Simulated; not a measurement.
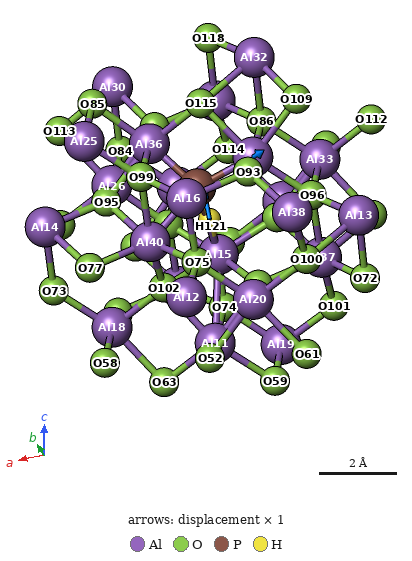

A relaxation of a defect cell of composition Al$_{48}$O$_{71}$PH. The starting structure is drawn; blue arrows show the displacements, at their true length.

A ball-and-stick model of the atoms within 5.0 Å of the atom that moves most (axes of the cell of the calculation (origin shifted)), seen from a free direction.

All numbers below come from DFT, PBEsol, PAW, plane waves. Settings: plane-wave cutoff 420 eV; k-point mesh 1 × 1 × 1; mesh shifted by (0.25, 0.25, 0.25); no spin polarisation; atoms relaxed in a fixed cell; force threshold 0.03 eV/Å; at most 80 steps.

Question: Which element moves most?

Answer: Hydrogen: up to 1.24 Å, against 0.52 Å for phosphorus.

Question: What did the optimiser do to the structure, and how much energy did it gain?

Answer: After 14 geometry steps the energy has fallen by 13.252 eV per cell of the calculation. The largest force component goes from 18 to 0.018 eV/Å. The H atom moves most: 1.24 Å along [1 0 3]. By element the largest moves are H 1.24 Å, P 0.52 Å, Al 0.39 Å, O 0.19 Å. The cell stays as it was. Among the contacts that change: Al–H 1.390 → 2.053 Å, Al–P 1.697 → 2.259 Å, Al–P 2.687 → 2.148 Å, O–P 2.274 → 2.802 Å. Among the angles between lasting bonds that change: Al–P–H 123.8° → 72.8°, Al–P–H 84.1° → 114.8°, O–Al–P 112.9° → 89.9°.

The run behind this (121 atoms in its input, 3 SCF iterations) needed 16 s of wall time on one NVIDIA GB200 GPU, with 8 threads of Arm Neoverse V2. Launch command: `dft run in.yaml --threads 8 --pin off --max-ram 118750MiB --runs-dir r --events-out ev --progress --plain --backend cuda --devices 0, --max-vram 170GiB`. The host was shared with other jobs. The program was a development build.
